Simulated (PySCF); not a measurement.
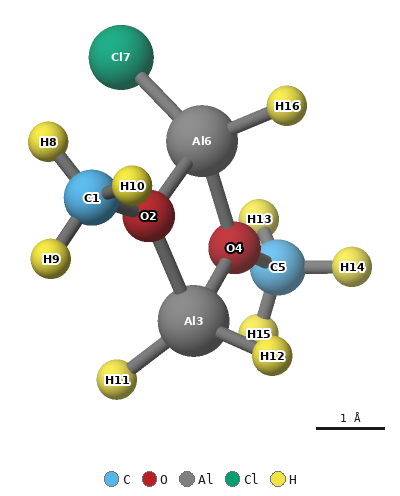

Figure 1. The starting structure (ball-and-stick view, seen at a tilt; atoms are numbered from 1 in the order of the input). Sticks mark near contacts. Bond lengths as drawn: Al–Cl 2.03 Å, Al–H 1.53 to 1.56 Å, Al–O 1.79 to 1.84 Å, C–H 1.07 to 1.11 Å and C–O 1.44 to 1.45 Å.

# Geometry relaxation of C₂H₉Al₂ClO₂ (part 1 of 2)

C₂H₉Al₂ClO₂, computed with PBE0-D3(BJ)/def2-SVP geometry optimisation, gas phase (PySCF 2.14.0).

It belongs to a series of runs on one base structure; here: H on Al replaced by Cl.

## Input file
```
{"job": {"xc": "PBE0", "basis": "def2-SVP", "d3": "d3bj", "grid": 1, "shake": 0.01, "kind": "geom"}, "charge": 0, "multiplicity": 1}
C      2.519460    -0.078180    -0.888640
O      1.171590    -0.043420    -0.377050
Al     0.162390     1.306970     0.355580
O     -1.122810     0.063800     0.325390
C     -2.544370     0.157660     0.609760
Al    -0.112940    -1.352110    -0.226580
Cl    -0.648070    -2.337230    -1.913590
H      2.578800    -0.753690    -1.727800
H      2.759170     0.952290    -1.225810
H      3.199690    -0.355240    -0.104870
H     -0.097080     2.394560    -0.690220
H      0.632890     1.584640     1.820000
H     -3.131750    -0.507180    -0.030690
H     -2.742520    -0.092280     1.670900
H     -2.878130     1.178130     0.442460
H      0.234640    -2.121090     1.049040
```

The first line tells a small driver script what to run in PySCF; the rest is the geometry in Å.

Run as:
```bash
OMP_NUM_THREADS=1 python <driver script> task.json out
```

## Log
```
step   0  E = -1176.24009346  max force = 0.046362
step   1  E = -1176.25354732  max force = 0.007660
step   2  E = -1176.25411345  max force = 0.005335
step   3  E = -1176.25466287  max force = 0.002248
step   4  E = -1176.25476676  max force = 0.001867
step   5  E = -1176.25486374  max force = 0.002341
step   6  E = -1176.25493403  max force = 0.001847
step   7  E = -1176.25499344  max force = 0.001113
step   8  E = -1176.25502487  max force = 0.001129
step   9  E = -1176.25505503  max force = 0.001008
step  10  E = -1176.25507205  max force = 0.000654
step  11  E = -1176.25508408  max force = 0.000703
step  12  E = -1176.25509265  max force = 0.001368
step  13  E = -1176.25509807  max force = 0.001846
step  14  E = -1176.25511217  max force = 0.001400
step  15  E = -1176.25512789  max force = 0.000572
step  16  E = -1176.25512398  max force = 0.000427
step  17  E = -1176.25511875  max force = 0.000197
step  18  E = -1176.25512332  max force = 0.000189
step  19  E = -1176.25512389  max force = 0.000095
optimisation converged
```

## Trajectory as extended XYZ (Å, eV, eV/Å), 20 frames, from step=0 to step=19
```
16
Properties=species:S:1:pos:R:3:forces:R:3 step=0 energy=-32007.12323
C     2.5195   -0.0782   -0.8886   -1.5355   1.4639   0.2191
O     1.1716   -0.0434   -0.3770    0.7319  -0.4565  -0.7175
Al    0.1624    1.3070    0.3556    0.7977   0.6342   0.4521
O    -1.1228    0.0638    0.3254   -2.3840  -0.5567  -0.1088
C    -2.5444    0.1577    0.6098    1.0862  -0.1886   0.4404
Al   -0.1129   -1.3521   -0.2266    0.7408   0.5766   1.3804
Cl   -0.6481   -2.3372   -1.9136   -0.4807  -0.6834  -1.5185
H     2.5788   -0.7537   -1.7278    0.0466  -0.4778  -0.5029
H     2.7592    0.9523   -1.2258    0.1104  -0.3940  -0.0234
H     3.1997   -0.3552   -0.1049    0.5912  -0.3584   0.6277
H    -0.0971    2.3946   -0.6902   -0.1621   0.7659  -0.5677
H     0.6329    1.5846    1.8200    0.1052   0.2173   0.3866
H    -3.1317   -0.5072   -0.0307    0.1432  -0.1826  -0.1962
H    -2.7425   -0.0923    1.6709    0.1765  -0.0431  -0.2487
H    -2.8781    1.1781    0.4425   -0.0706   0.4412  -0.1630
H     0.2346   -2.1211    1.0490    0.1033  -0.7579   0.5404
16
Properties=species:S:1:pos:R:3:forces:R:3 step=1 energy=-32007.48933
C     2.4628   -0.0787   -0.8655    0.1880  -0.1441   0.0646
O     1.1562   -0.0222   -0.3407   -0.0531   0.0260  -0.0784
Al    0.1854    1.4078    0.3704   -0.2279  -0.1130  -0.1367
O    -1.1420    0.0514    0.3389    0.2305   0.1864  -0.0964
C    -2.5317    0.1227    0.5767    0.0125   0.0749   0.0414
Al   -0.0742   -1.3757   -0.1437   -0.0309   0.0244   0.3939
Cl   -0.6244   -2.3082   -1.9640    0.0066   0.0824  -0.0283
H     2.5063   -0.8086   -1.6914    0.0015   0.0409   0.0837
H     2.7551    0.9012   -1.2642    0.0053   0.1029  -0.0351
H     3.1814   -0.3700   -0.0781   -0.0476   0.0057  -0.1153
H    -0.0904    2.5390   -0.7251   -0.0005  -0.0893   0.0855
H     0.6514    1.7665    1.8496   -0.0336  -0.0210  -0.0416
H    -3.0634   -0.5764   -0.0863   -0.0059   0.0069   0.0009
H    -2.7594   -0.1264    1.6253   -0.0119  -0.0161  -0.0053
H    -2.8949    1.1422    0.3691   -0.0087  -0.0516  -0.0097
H     0.2595   -2.2763    1.1127   -0.0242  -0.1155  -0.1233
16
Properties=species:S:1:pos:R:3:forces:R:3 step=2 energy=-32007.50474
C     2.4698   -0.0771   -0.8598    0.0304   0.0261  -0.0020
O     1.1587   -0.0252   -0.3362    0.0661  -0.0214  -0.0417
Al    0.1768    1.4023    0.3644   -0.1415  -0.1039  -0.1134
O    -1.1385    0.0497    0.3412    0.1169   0.1198  -0.0417
C    -2.5284    0.1260    0.5794   -0.0004  -0.0056   0.0281
Al   -0.0731   -1.3805   -0.1337    0.0096   0.0654   0.2743
Cl   -0.6223   -2.2740   -1.9732   -0.0108   0.0536  -0.0361
H     2.5163   -0.8101   -1.6795   -0.0060   0.0002   0.0066
H     2.7531    0.9065   -1.2651   -0.0118  -0.0083   0.0057
H     3.1933   -0.3617   -0.0790   -0.0198  -0.0009   0.0011
H    -0.1056    2.5199   -0.7317   -0.0108  -0.0085   0.0131
H     0.6339    1.7699    1.8401   -0.0085  -0.0046   0.0110
H    -3.0609   -0.5767   -0.0789   -0.0023  -0.0015  -0.0036
H    -2.7584   -0.1177    1.6289    0.0039  -0.0049  -0.0037
H    -2.8934    1.1417    0.3632    0.0073  -0.0034  -0.0092
H     0.2563   -2.3045    1.1037   -0.0224  -0.1023  -0.0887
16
Properties=species:S:1:pos:R:3:forces:R:3 step=3 energy=-32007.51969
C     2.4813   -0.0750   -0.8454   -0.1142   0.0848  -0.0182
O     1.1658   -0.0318   -0.3282    0.0632  -0.0566   0.0599
Al    0.1615    1.3934    0.3456    0.0368   0.0218  -0.0611
O    -1.1294    0.0482    0.3476   -0.0504  -0.0682   0.0609
C    -2.5181    0.1265    0.5906   -0.0348  -0.0639  -0.0052
Al   -0.0715   -1.3872   -0.1188    0.0662   0.1156   0.0097
Cl   -0.6309   -2.1748   -2.0036   -0.0338   0.0010  -0.0252
H     2.5372   -0.8184   -1.6526    0.0044  -0.0263  -0.0577
H     2.7510    0.9089   -1.2620    0.0039  -0.0589   0.0174
H     3.2013   -0.3436   -0.0597    0.0484  -0.0014   0.0665
H    -0.1383    2.4875   -0.7595   -0.0095   0.0634  -0.0533
H     0.6047    1.7833    1.8182    0.0194   0.0133   0.0349
H    -3.0522   -0.5865   -0.0558    0.0078  -0.0032  -0.0035
H    -2.7446   -0.1034    1.6437    0.0084   0.0114   0.0006
H    -2.8847    1.1366    0.3566    0.0003   0.0290   0.0040
H     0.2446   -2.3752    1.0669   -0.0161  -0.0618  -0.0296
16
Properties=species:S:1:pos:R:3:forces:R:3 step=4 energy=-32007.52252
C     2.4866   -0.0788   -0.8377   -0.0873   0.0412  -0.0137
O     1.1697   -0.0328   -0.3248    0.0434  -0.0504   0.0870
Al    0.1603    1.3959    0.3358    0.0576   0.0857  -0.0500
O    -1.1271    0.0520    0.3534   -0.0743  -0.0960   0.0934
C    -2.5162    0.1214    0.6013   -0.0206  -0.0463  -0.0230
Al   -0.0739   -1.3828   -0.1203    0.0570   0.0918  -0.0732
Cl   -0.6501   -2.1183   -2.0222   -0.0274  -0.0180  -0.0093
H     2.5456   -0.8262   -1.6420    0.0004  -0.0135  -0.0340
H     2.7583    0.9018   -1.2587    0.0031  -0.0319   0.0090
H     3.2054   -0.3424   -0.0477    0.0201   0.0008   0.0406
H    -0.1449    2.4845   -0.7772    0.0023   0.0335  -0.0294
H     0.6047    1.7959    1.8072    0.0172   0.0128   0.0129
H    -3.0463   -0.5983   -0.0409    0.0057  -0.0003  -0.0018
H    -2.7368   -0.1055    1.6561    0.0082   0.0097   0.0022
H    -2.8908    1.1281    0.3640    0.0047   0.0178   0.0054
H     0.2329   -2.4059    1.0374   -0.0102  -0.0369  -0.0163
16
Properties=species:S:1:pos:R:3:forces:R:3 step=5 energy=-32007.52515
C     2.4902   -0.0858   -0.8276    0.0049  -0.0199  -0.0101
O     1.1731   -0.0327   -0.3206   -0.0157  -0.0169   0.0950
Al    0.1639    1.4054    0.3234    0.0217   0.0925  -0.0334
O    -1.1247    0.0580    0.3636   -0.0278  -0.0648   0.1053
C    -2.5136    0.1117    0.6192    0.0057   0.0063  -0.0344
Al   -0.0790   -1.3729   -0.1314    0.0098   0.0279  -0.1204
Cl   -0.6852   -2.0522   -2.0467   -0.0042  -0.0318   0.0057
H     2.5509   -0.8364   -1.6306    0.0003   0.0072   0.0064
H     2.7695    0.8902   -1.2516    0.0011   0.0077  -0.0033
H     3.2051   -0.3474   -0.0312   -0.0126   0.0013  -0.0111
H    -0.1447    2.4874   -0.8012    0.0129  -0.0164   0.0095
H     0.6177    1.8186    1.7905    0.0062   0.0103  -0.0147
H    -3.0376   -0.6151   -0.0199   -0.0025   0.0031   0.0018
H    -2.7240   -0.1146    1.6760   -0.0003   0.0009   0.0027
H    -2.8997    1.1147    0.3830   -0.0009  -0.0022   0.0048
H     0.2155   -2.4407    0.9890    0.0015  -0.0051  -0.0039
16
Properties=species:S:1:pos:R:3:forces:R:3 step=6 energy=-32007.52707
C     2.4898   -0.0877   -0.8239    0.0384  -0.0303  -0.0106
O     1.1728   -0.0319   -0.3184   -0.0201   0.0040   0.0684
Al    0.1661    1.4115    0.3194   -0.0121   0.0387  -0.0209
O    -1.1239    0.0586    0.3700    0.0124  -0.0190   0.0845
C    -2.5125    0.1079    0.6286    0.0134   0.0269  -0.0284
Al   -0.0813   -1.3687   -0.1417   -0.0228  -0.0100  -0.0950
Cl   -0.6992   -2.0401   -2.0570    0.0066  -0.0142   0.0096
H     2.5507   -0.8370   -1.6284   -0.0019   0.0101   0.0181
H     2.7731    0.8876   -1.2462   -0.0014   0.0189  -0.0055
H     3.2029   -0.3514   -0.0260   -0.0191  -0.0005  -0.0231
H    -0.1422    2.4884   -0.8111    0.0091  -0.0275   0.0163
H     0.6274    1.8317    1.7824   -0.0015   0.0092  -0.0182
H    -3.0363   -0.6185   -0.0111   -0.0042   0.0018   0.0022
H    -2.7193   -0.1208    1.6856   -0.0025  -0.0050   0.0009
H    -2.9018    1.1109    0.3966   -0.0012  -0.0086   0.0018
H     0.2110   -2.4520    0.9649    0.0068   0.0055   0.0002
16
Properties=species:S:1:pos:R:3:forces:R:3 step=7 energy=-32007.52869
C     2.4891   -0.0877   -0.8202    0.0298  -0.0119  -0.0142
O     1.1720   -0.0314   -0.3142    0.0010   0.0181   0.0317
Al    0.1658    1.4161    0.3164   -0.0261  -0.0333  -0.0064
O    -1.1216    0.0558    0.3798    0.0392   0.0187   0.0573
C    -2.5096    0.1052    0.6403    0.0066   0.0250  -0.0199
Al   -0.0830   -1.3669   -0.1544   -0.0444  -0.0323  -0.0558
Cl   -0.7101   -2.0286   -2.0705    0.0132   0.0057   0.0106
H     2.5491   -0.8346   -1.6267   -0.0012   0.0048   0.0100
H     2.7742    0.8886   -1.2396   -0.0025   0.0102  -0.0017
H     3.2008   -0.3553   -0.0230   -0.0082  -0.0018  -0.0136
H    -0.1447    2.4816   -0.8220   -0.0016  -0.0151   0.0049
H     0.6343    1.8484    1.7727   -0.0057   0.0111  -0.0083
H    -3.0357   -0.6180   -0.0011   -0.0046   0.0001   0.0009
H    -2.7147   -0.1273    1.6968   -0.0028  -0.0065  -0.0009
H    -2.8991    1.1093    0.4136   -0.0019  -0.0054  -0.0007
H     0.2106   -2.4666    0.9359    0.0095   0.0127   0.0062
16
Properties=species:S:1:pos:R:3:forces:R:3 step=8 energy=-32007.52954
C     2.4888   -0.0859   -0.8195    0.0024   0.0048  -0.0139
O     1.1722   -0.0312   -0.3105    0.0199   0.0141   0.0119
Al    0.1633    1.4162    0.3164   -0.0167  -0.0581  -0.0033
O    -1.1193    0.0514    0.3883    0.0353   0.0220   0.0414
C    -2.5074    0.1041    0.6475   -0.0036   0.0124  -0.0174
Al   -0.0827   -1.3680   -0.1608   -0.0401  -0.0263  -0.0271
Cl   -0.7115   -2.0215   -2.0787    0.0114   0.0127   0.0077
H     2.5472   -0.8304   -1.6280   -0.0010   0.0003  -0.0001
H     2.7727    0.8921   -1.2364   -0.0011   0.0017   0.0009
H     3.2015   -0.3564   -0.0248    0.0009  -0.0015  -0.0011
H    -0.1523    2.4714   -0.8285   -0.0080  -0.0005  -0.0043
H     0.6343    1.8598    1.7678   -0.0058   0.0110  -0.0008
H    -3.0358   -0.6152    0.0037   -0.0011  -0.0004  -0.0008
H    -2.7144   -0.1317    1.7030    0.0000  -0.0042  -0.0014
H    -2.8942    1.1098    0.4239   -0.0002  -0.0008  -0.0006
H     0.2151   -2.4758    0.9201    0.0077   0.0127   0.0089
16
Properties=species:S:1:pos:R:3:forces:R:3 step=9 energy=-32007.53036
C     2.4880   -0.0815   -0.8213   -0.0277   0.0177  -0.0120
O     1.1734   -0.0310   -0.3048    0.0303   0.0014  -0.0006
Al    0.1588    1.4131    0.3188    0.0034  -0.0518  -0.0088
O    -1.1158    0.0437    0.4011    0.0194   0.0076   0.0266
C    -2.5046    0.1022    0.6545   -0.0160  -0.0056  -0.0180
Al   -0.0802   -1.3713   -0.1642   -0.0183  -0.0046   0.0059
Cl   -0.7077   -2.0133   -2.0855    0.0041   0.0121   0.0009
H     2.5427   -0.8221   -1.6331    0.0003  -0.0026  -0.0097
H     2.7678    0.8993   -1.2349    0.0016  -0.0062   0.0030
H     3.2047   -0.3553   -0.0320    0.0089  -0.0003   0.0095
H    -0.1673    2.4548   -0.8346   -0.0114   0.0134  -0.0088
H     0.6302    1.8738    1.7642   -0.0034   0.0076   0.0050
H    -3.0347   -0.6114    0.0055    0.0024  -0.0002  -0.0020
H    -2.7174   -0.1381    1.7078    0.0025  -0.0002  -0.0010
H    -2.8861    1.1105    0.4338    0.0013   0.0034   0.0012
H     0.2256   -2.4848    0.9083    0.0025   0.0083   0.0088
16
Properties=species:S:1:pos:R:3:forces:R:3 step=10 energy=-32007.53082
C     2.4866   -0.0758   -0.8257   -0.0336   0.0171  -0.0099
O     1.1755   -0.0307   -0.2995    0.0246  -0.0101   0.0000
Al    0.1550    1.4090    0.3224    0.0149  -0.0181  -0.0185
O    -1.1125    0.0364    0.4129    0.0005  -0.0111   0.0206
C    -2.5029    0.0989    0.6572   -0.0183  -0.0134  -0.0202
Al   -0.0762   -1.3749   -0.1611    0.0051   0.0142   0.0255
Cl   -0.7013   -2.0087   -2.0849   -0.0032   0.0049  -0.0053
H     2.5371   -0.8127   -1.6412    0.0003  -0.0020  -0.0106
H     2.7611    0.9075   -1.2369    0.0027  -0.0066   0.0028
H     3.2094   -0.3517   -0.0428    0.0087   0.0005   0.0101
H    -0.1825    2.4410   -0.8369   -0.0088   0.0157  -0.0050
H     0.6253    1.8842    1.7634    0.0001   0.0015   0.0052
H    -3.0316   -0.6101    0.0020    0.0040  -0.0001  -0.0023
H    -2.7234   -0.1450    1.7081    0.0033   0.0016  -0.0001
H    -2.8794    1.1095    0.4378    0.0019   0.0038   0.0027
H     0.2374   -2.4884    0.9089   -0.0022   0.0021   0.0051
```

Run time: the PBE0-D3(BJ)/def2-SVP geometry optimisation behind this (16 atoms in its input) took 6.6 min of wall time on one thread of Arm Neoverse N1, with a peak memory of 0.63 GiB. The host was shared with other jobs, which can slow a run.
